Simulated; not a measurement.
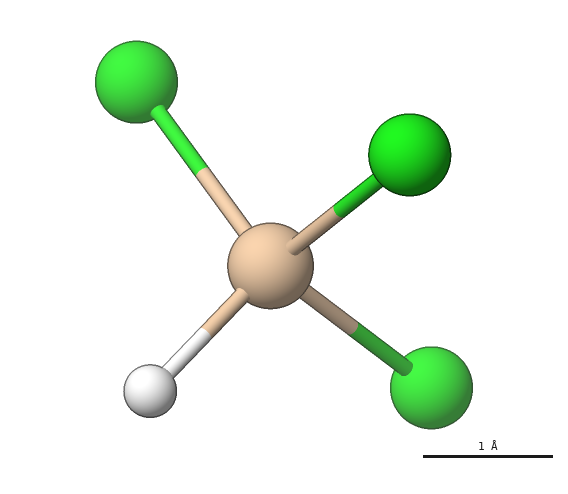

The picture shows a molecular structure as a ball-and-stick model. Colours: silicon light orange, chlorine green, hydrogen white.

Computed geometry: PBE0-D4/def2-TZVP optimisation.

What does the picture show?

Formula Cl3HSi. The point group is C3v. Coordination: 1 Si tetrahedral.

The parts below concern this one geometry. Atoms keep their numbers from picture to picture.

### Geometry

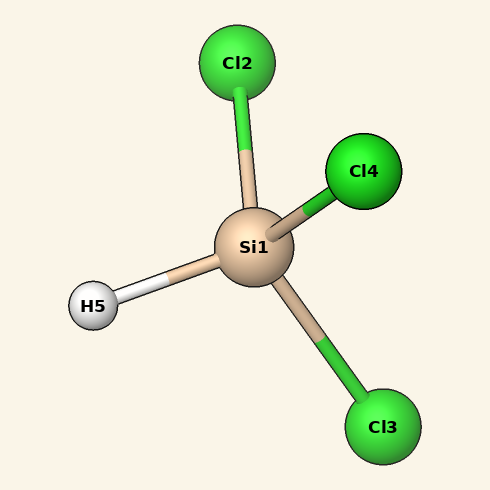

Give these bond angles: Cl2–Si1–Cl3, Cl2–Si1–H5.

```
      angle  degrees
Cl2–Si1–Cl3    109.5
 Cl2–Si1–H5    109.4
```

### Charges

The questions are on Mulliken charges. Level of theory: RKS PBE0-D4/def2-TZVP.

Give the Mulliken charges atom by atom.

| atom | value (e) |
| --- | --- |
| Si1 | 0.55 |
| Cl2 | −0.19 |
| Cl3 | −0.19 |
| Cl4 | −0.19 |
| H5 | 0.01 |

### Vibrations

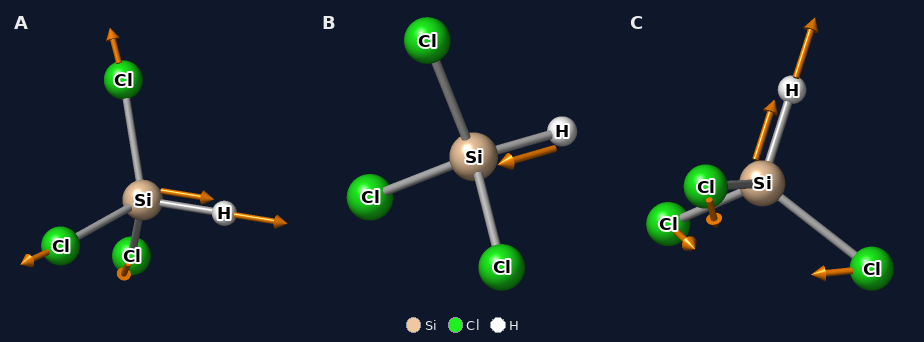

3 normal modes of one molecule or complex, as arrows. Harmonic vibrations computed with RKS PBE0-D4/def2-TZVP at a stationary point of the same level.

> Match the panels to the wavenumbers 250 cm⁻¹, 495 cm⁻¹, 2302 cm⁻¹.

A: 495 cm⁻¹
B: 2302 cm⁻¹, Si–H stretching
C: 250 cm⁻¹, angle bending

### Electronic properties

Method: RKS PBE0-D4/def2-TZVPP.

> Estimate the HOMO–LUMO gap.

9.33 eV.

> Estimate the HOMO energy (Kohn–Sham orbital).

−9.39 eV.

Mulliken values depend strongly on the basis set and can even reverse the polarity of a bond.

Wall-clock times with 5 atoms in the input: PBE0-D4/def2-TZVPP, 0.95 s; PBE0-D4/def2-TZVP relaxation, 3.9 s; PBE0-D4/def2-TZVP vibrational analysis, 19 s. They ran on 8 threads of Arm Neoverse V2. Launch command: `dft run in.yaml --threads 8 --pin off --events-out ev --progress --plain --max-ram 19148MiB`. This isn't a like-for-like benchmark. The hosts were shared, and the program was a development build.
